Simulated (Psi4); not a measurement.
Single-point calculation of Si$_{2}$NH$_{6}$F (charge +1)

The run: single-point calculation of Si$_{2}$NH$_{6}$F, charge +1, multiplicity 2. Method and program: PBE0/def2-SVPD, UKS (Psi4 1.11).

The geometry was optimised with PBE0/def2-SVPD.

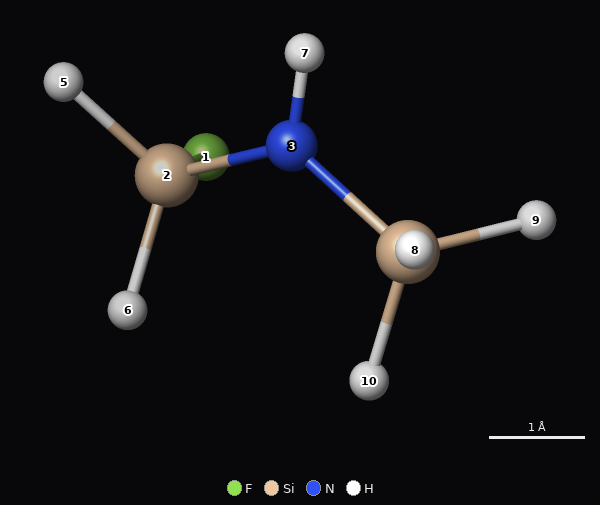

Figure 1. The structure (ball-and-stick view, seen at a tilt; atoms are numbered from 1 in the order of the input).

### Summary

| quantity | value |
| --- | --- |
| outcome | converged |
| total energy | −736.217383 hartree |
| basis functions | 139 |
| ⟨S²⟩ | 0.759 |
| hardware | 1 thread of Intel Xeon @ 2.50GHz (Skylake/Cascade Lake), 160 GiB of memory available, shared host |
| wall time | 24 s |
| peak memory | 1 GiB |

### The input (fh6nsi2.in)
```
memory 1.6 GB

molecule {
  1 2
  F     -1.579036     1.007251    -1.811276
  Si    -0.369378     1.315267    -0.742952
  N      0.521648    -0.099594    -0.333483
  Si     0.197598    -1.254871     0.946615
  H      0.519808     2.286012    -1.431192
  H     -1.031418     1.845127     0.474783
  H      1.272180    -0.342880    -0.972914
  H      1.407730    -1.442462     1.801769
  H     -0.195550    -2.589292     0.402694
  H     -0.918857    -0.691587     1.757012
  symmetry c1
}

set reference uks

E, wfn = energy("pbe0/def2-SVPD", return_wfn=True)
```

Launched with:
```bash
psi4 -i fh6nsi2.in -o fh6nsi2.out -n 1
```

### Output
```
Psi4 1.11 release

   => Loading Basis Set <=

    Name: DEF2-SVPD
    Role: ORBITAL
    Keyword: BASIS

         ---------------------------------------------------------
                                   SCF
                              UKS Reference
                        1 Threads,   1525 MiB Core
         ---------------------------------------------------------

  ==> Geometry <==

    Molecular point group: c1
    Full point group: C1

    Geometry (in Angstrom), charge = 1, multiplicity = 2:

       Center              X                  Y                   Z               Mass
    ------------   -----------------  -----------------  -----------------  -----------------
         F           -1.300745588843     0.812636368054    -1.481439492606    18.998403162730
         SI          -0.091087588843     1.120652368054    -0.413115492606    27.976926534650
         N            0.799938411157    -0.294208631946    -0.003646492606    14.003074004430
         SI           0.475888411157    -1.449485631946     1.276451507394    27.976926534650
         H            0.798098411157     2.091397368054    -1.101355492606     1.007825032230
         H           -0.753127588843     1.650512368054     0.804619507394     1.007825032230
         H            1.550470411157    -0.537494631946    -0.643077492606     1.007825032230
         H            1.686020411157    -1.637076631946     2.131605507394     1.007825032230
         H            0.082740411157    -2.783906631946     0.732530507394     1.007825032230
         H           -0.640566588843    -0.886201631946     2.086848507394     1.007825032230

  Running in c1 symmetry.

  Rotational constants: A =      0.37366  B =      0.06650  C =      0.06218 [cm^-1]
  Rotational constants: A =  11201.89700  B =   1993.58132  C =   1864.03039 [MHz]
  Nuclear repulsion =  224.590852434037799

  Charge       = 1
  Multiplicity = 2
  Electrons    = 49
  Nalpha       = 25
  Nbeta        = 24

  ==> Algorithm <==

  SCF Algorithm Type is DF.
  DIIS enabled.
  MOM disabled.
  Fractional occupation disabled.
  Guess Type is SAD.
  Energy threshold   = 1.00e-06
  Density threshold  = 1.00e-06
  Integral threshold = 1.00e-12

  ==> Primary Basis <==

  Basis Set: DEF2-SVPD
    Blend: DEF2-SVPD
    Number of shells: 61
    Number of basis functions: 139
    Number of Cartesian functions: 147
    Spherical Harmonics?: true
    Max angular momentum: 2

  ==> DFT Potential <==

   => LibXC <=

    Version 7.1.2

   => Composite Functional: PBE0 <=

    PBE0 Hyb-GGA Exchange-Correlation Functional

    Deriv               =              1
    GGA                 =           TRUE
    Meta                =          FALSE

    Exchange Hybrid     =           TRUE
    MP2 Hybrid          =          FALSE

   => Exchange Functionals <=

    0.7500   Perdew, Burke & Ernzerhof

   => Exact (HF) Exchange <=

    0.2500               HF

   => Correlation Functionals <=

    1.0000   Perdew, Burke & Ernzerhof

   => LibXC Density Thresholds  <==

    XC_HYB_GGA_XC_PBEH:  1.00E-15

   => Molecular Quadrature <=

    Radial Scheme          =       TREUTLER
    Pruning Scheme         =           NONE
    Nuclear Scheme         =       TREUTLER

    Blocking Scheme        =         OCTREE
    BS radius alpha        =              1
    Pruning alpha          =              1
    Radial Points          =             75
    Spherical Points       =            302
    Total Points           =         216650
    Total Blocks           =           1669
    Max Points             =            256
    Max Functions          =            137
    Weights Tolerance      =       1.00E-15

   => Loading Basis Set <=

    Name: (DEF2-SVPD AUX)
    Role: JKFIT
    Keyword: DF_BASIS_SCF

  ==> Integral Setup <==

  DFHelper Memory: AOs need 0.079 GiB; user supplied 0.386 GiB.
  SCF_SUBTYPE=INCORE selected. In-core MEM_DF algorithm will be used.
  Using in-core AOs.

  ==> MemDFJK: Density-Fitted J/K Matrices <==

    J tasked:                   Yes
    K tasked:                   Yes
    wK tasked:                   No
    Memory [MiB]:               395
    Algorithm:                 Core
    Schwarz Cutoff:           1E-12
    Mask sparsity (%):       2.2049
    Fitting Condition:        1E-10

   => Auxiliary Basis Set <=

  Basis Set: (DEF2-SVPD AUX)
    Blend: DEF2-UNIVERSAL-JKFIT
    Number of shells: 162
    Number of basis functions: 518
    Number of Cartesian functions: 616
    Spherical Harmonics?: true
    Max angular momentum: 4

  Cached 100.0% of DFT collocation blocks in 0.732 [GiB].

  Minimum eigenvalue in the overlap matrix is 1.9489538589E-04.
  Reciprocal condition number of the overlap matrix is 2.2253806980E-05.
    Using symmetric orthogonalization.

  ==> Pre-Iterations <==

  SCF Guess: Superposition of Atomic Densities via on-the-fly atomic UHF (no occupation information).

   -------------------------
    Irrep   Nso     Nmo
   -------------------------
     A        139     139
   -------------------------
    Total     139     139
   -------------------------

  ==> Iterations <==

                           Total Energy        Delta E     RMS |[F,P]|

   @DF-UKS iter SAD:  -735.99146480720742   -7.35991e+02   0.00000e+00
   @DF-UKS iter   1:  -736.02912812430213   -3.76633e-02   4.59203e-03 DIIS/ADIIS
   @DF-UKS iter   2:  -735.69522218482871    3.33906e-01   7.50353e-03 DIIS/ADIIS
   @DF-UKS iter   3:  -736.21346673617234   -5.18245e-01   2.89314e-04 DIIS/ADIIS
   @DF-UKS iter   4:  -736.21551863435320   -2.05190e-03   3.43682e-04 DIIS/ADIIS
   @DF-UKS iter   5:  -736.21687167331038   -1.35304e-03   1.63547e-04 DIIS/ADIIS
   @DF-UKS iter   6:  -736.21715433130703   -2.82658e-04   1.14904e-04 DIIS/ADIIS
   @DF-UKS iter   7:  -736.21737074906127   -2.16418e-04   1.46018e-05 DIIS
   @DF-UKS iter   8:  -736.21738041024457   -9.66118e-06   5.60829e-06 DIIS
   @DF-UKS iter   9:  -736.21738242766719   -2.01742e-06   2.67780e-06 DIIS
   @DF-UKS iter  10:  -736.21738280038596   -3.72719e-07   1.12216e-06 DIIS
   @DF-UKS iter  11:  -736.21738287424273   -7.38568e-08   3.95039e-07 DIIS
  Energy and wave function converged.

  ==> Post-Iterations <==

   Electrons on quadrature grid:
      Nalpha   =   25.0000317392 ; deviation = 3.174e-05
      Nbeta    =   24.0000345545 ; deviation = 3.455e-05
      Ntotal   =   49.0000662937 ; deviation = 6.629e-05

   @Spin Contamination Metric:   8.769767089E-03
   @S^2 Expected:                7.500000000E-01
   @S^2 Observed:                7.587697671E-01
   @S   Expected:                5.000000000E-01
   @S   Observed:                5.000000000E-01

    Orbital Energies [Eh]
    ---------------------

    Alpha Occupied:

       1A    -66.510181     2A    -66.493538     3A    -24.949247
       4A    -14.717003     5A     -5.591242     6A     -5.582423
       7A     -3.931146     8A     -3.929319     9A     -3.925985
      10A     -3.921736    11A     -3.919070    12A     -3.917791
      13A     -1.367336    14A     -1.183256    15A     -0.825514
      16A     -0.817528    17A     -0.717230    18A     -0.686013
      19A     -0.677541    20A     -0.633635    21A     -0.628401
      22A     -0.594932    23A     -0.578290    24A     -0.573619
      25A     -0.537636

    Alpha Virtual:

      26A     -0.203920    27A     -0.165550    28A     -0.155402
      29A     -0.146548    30A     -0.141635    31A     -0.129200
      32A     -0.105653    33A     -0.098997    34A     -0.096292
      35A     -0.068390    36A     -0.061044    37A     -0.039652
      38A     -0.022997    39A     -0.019447    40A     -0.013986
      41A     -0.002884    42A      0.018920    43A      0.028481
      44A      0.034467    45A      0.050123    46A      0.055167
      47A      0.069219    48A      0.079281    49A      0.094015
      50A      0.098394    51A      0.106007    52A      0.123183
      53A      0.125144    54A      0.133399    55A      0.145614
      56A      0.152726    57A      0.165384    58A      0.170521
      59A      0.175204    60A      0.188894    61A      0.192872
      62A      0.200266    63A      0.203113    64A      0.228923
      65A      0.240836    66A      0.246174    67A      0.263314
      68A      0.268459    69A      0.284011    70A      0.299001
      71A      0.335947    72A      0.351873    73A      0.357739
      74A      0.361773    75A      0.382576    76A      0.388924
      77A      0.424057    78A      0.432948    79A      0.451348
      80A      0.483333    81A      0.486805    82A      0.538460
      83A      0.547787    84A      0.572820    85A      0.576167
      86A      0.595747    87A      0.598420    88A      0.609967
      89A      0.634378    90A      0.665464    91A      0.681259
      92A      0.703687    93A      0.713357    94A      0.738389
      95A      0.766194    96A      0.770595    97A      0.816379
      98A      0.846051    99A      0.869866   100A      0.894378
     101A      0.916397   102A      0.955622   103A      0.972353
     104A      0.991273   105A      1.084407   106A      1.287596
     107A      1.299243   108A      1.325336   109A      1.390738
     110A      1.406775   111A      1.485397   112A      1.503255
     113A      1.520077   114A      1.580754   115A      1.604576
     116A      1.613829   117A      1.643594   118A      1.685787
     119A      1.690304   120A      1.716185   121A      1.742137
     122A      1.811418   123A      1.881110   124A      1.930569
     125A      1.948760   126A      1.983579   127A      2.031351
     128A      2.081391   129A      2.137028   130A      2.156054
     131A      2.298146   132A      2.376711   133A      2.479295
     134A      3.084646   135A      3.198012   136A      3.214687
     137A      3.225981   138A      3.231487   139A      3.384241

    Beta Occupied:

       1A    -66.510330     2A    -66.493818     3A    -24.947987
       4A    -14.700633     5A     -5.591423     6A     -5.582855
       7A     -3.931451     8A     -3.929612     9A     -3.926092
      10A     -3.922318    11A     -3.919182    12A     -3.918263
      13A     -1.364102    14A     -1.139519    15A     -0.816553
      16A     -0.807876    17A     -0.706285    18A     -0.666159
      19A     -0.640910    20A     -0.631959    21A     -0.593210
      22A     -0.583090    23A     -0.567837    24A     -0.535773

    Beta Virtual:

      25A     -0.447817    26A     -0.198555    27A     -0.157236
      28A     -0.151881    29A     -0.143145    30A     -0.138791
      31A     -0.124783    32A     -0.104119    33A     -0.096384
      34A     -0.093617    35A     -0.064139    36A     -0.050376
      37A     -0.037778    38A     -0.019320    39A     -0.015781
      40A     -0.008642    41A     -0.000942    42A      0.022031
      43A      0.035546    44A      0.037564    45A      0.054100
      46A      0.057401    47A      0.071502    48A      0.081730
      49A      0.095830    50A      0.101799    51A      0.107929
      52A      0.124848    53A      0.128749    54A      0.135580
      55A      0.147884    56A      0.154575    57A      0.167815
      58A      0.173426    59A      0.178084    60A      0.191319
      61A      0.195014    62A      0.202308    63A      0.206031
      64A      0.231387    65A      0.245347    66A      0.248320
      67A      0.267463    68A      0.271947    69A      0.285870
      70A      0.301629    71A      0.338532    72A      0.354663
      73A      0.360602    74A      0.371462    75A      0.384424
      76A      0.397072    77A      0.424798    78A      0.439403
      79A      0.455102    80A      0.483552    81A      0.487800
      82A      0.539262    83A      0.548570    84A      0.573266
      85A      0.578551    86A      0.598184    87A      0.601379
      88A      0.612972    89A      0.636377    90A      0.671202
      91A      0.685578    92A      0.707773    93A      0.716736
      94A      0.746649    95A      0.771338    96A      0.775140
      97A      0.822611    98A      0.858815    99A      0.882308
     100A      0.905692   101A      0.945005   102A      0.959387
     103A      0.978660   104A      0.997896   105A      1.101579
     106A      1.295197   107A      1.305471   108A      1.329222
     109A      1.403036   110A      1.414731   111A      1.498315
     112A      1.513849   113A      1.535264   114A      1.586260
     115A      1.606477   116A      1.619075   117A      1.645812
     118A      1.688661   119A      1.699203   120A      1.728624
     121A      1.744877   122A      1.821640   123A      1.885040
     124A      1.935516   125A      1.960435   126A      1.990463
     127A      2.051323   128A      2.085382   129A      2.139667
     130A      2.205513   131A      2.345938   132A      2.429913
     133A      2.489504   134A      3.096919   135A      3.199049
     136A      3.216052   137A      3.228591   138A      3.234256
     139A      3.387204

    Final Occupation by Irrep:
              A
    DOCC [    24 ]
    SOCC [     1 ]
    NA   [    25 ]
    NB   [    24 ]

  @DF-UKS Final Energy:  -736.21738287424273

   => Energetics <=

    Nuclear Repulsion Energy =            224.5908524340377994
    One-Electron Energy =               -1455.3731524276986420
    Two-Electron Energy =                 540.5101856863235525
    DFT Exchange-Correlation Energy =     -45.9452685669053835
    Empirical Dispersion Energy =           0.0000000000000000
    VV10 Nonlocal Energy =                  0.0000000000000000
    Total Energy =                       -736.2173828742427304

  UHF NO Occupations:
  HONO-2 :   23  A 1.9993338
  HONO-1 :   24  A 1.9972255
  HONO-0 :   25  A 1.0000000
  LUNO+0 :   26  A 0.0027745
  LUNO+1 :   27  A 0.0006662
  LUNO+2 :   28  A 0.0005411
  LUNO+3 :   29  A 0.0001677

Computation Completed

Properties will be evaluated at   0.000000,   0.000000,   0.000000 [a0]

Properties computed using the SCF density matrix

 Multipole Moments:

 ------------------------------------------------------------------------------------
     Multipole            Electronic (a.u.)      Nuclear  (a.u.)        Total (a.u.)
 ------------------------------------------------------------------------------------

 L = 1.  Multiply by 2.5417464519 to convert [e a0] to [Debye]
 Dipole X            :         -2.1496052            3.7864547            1.6368495
 Dipole Y            :          1.6632482           -2.7442009           -1.0809527
 Dipole Z            :         -4.1492611            5.1767051            1.0274441
 Magnitude           :                                                    2.2143569

 ------------------------------------------------------------------------------------

	total time  =         22 seconds =       0.37 minutes

    Psi4 run time: 0:00:22.45
```
